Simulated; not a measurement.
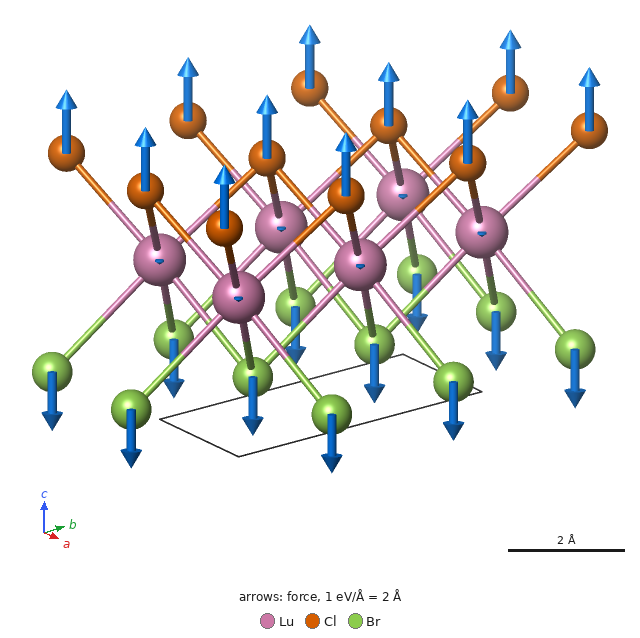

Starting geometry of a slab of composition LuBrCl with the computed forces as blue arrows. A ball-and-stick model of the 1 × 2 repeat of the cell, outlined in the plane, without the vacuum, seen slightly off an axis.

All numbers below come from DFT PBE+D3(BJ), scalar-relativistic, plane waves, PAW. Set-up: plane-wave cutoff 420 eV; k-point mesh 15 × 15 × 1; occupations gaussian; smearing width 0.1 eV; no spin polarisation; atoms relaxed in a fixed cell; force threshold 0.01 eV/Å; at most 40 steps.

Q: Is this structure relaxed? If not, where do the atoms go?

A: It isn't relaxed: the largest force vector, on the Cl atom, is 0.57 eV/Å. The atoms end up moving mostly along the starting forces (cosine between the two patterns 1.00). The energy falls by 48.7 meV per cell of the calculation in 4 geometry steps. Largest force component: 0.57 eV/Å at the start, 0.00014 eV/Å at the end. The largest move relative to the layer's centre is that of the Cl atom, 0.093 Å along the normal (+c). Largest moves by element: Cl 0.093 Å, Br 0.089 Å, Lu 0.004 Å. The cell doesn't change. Near-neighbour distances that change, for instance: Cl–Lu 2.606 → 2.668 Å, Br–Lu 2.728 → 2.786 Å. Among the angles between lasting bonds that change: Lu–Cl–Lu 84.6° → 82.2°, Cl–Lu–Cl 84.6° → 82.2°, Cl–Lu–Br 97.6° → 99.8°.

Limits of the set-up: the cell has an odd number of electrons but was run without spin polarisation.

Run time: the PBE+D3(BJ) relaxation behind this (3 atoms in its input) needed 25 s of wall time on 4 threads of AMD EPYC 9R14 (Zen 4), with a peak memory of 0.77 GiB. Command: `dft run input.yaml --threads 4 --pin off --max-ram 10240MiB --backend cpu --events-out ev --progress --plain --runs-dir out`. The host was shared, so the time is rough. The program was a development build.
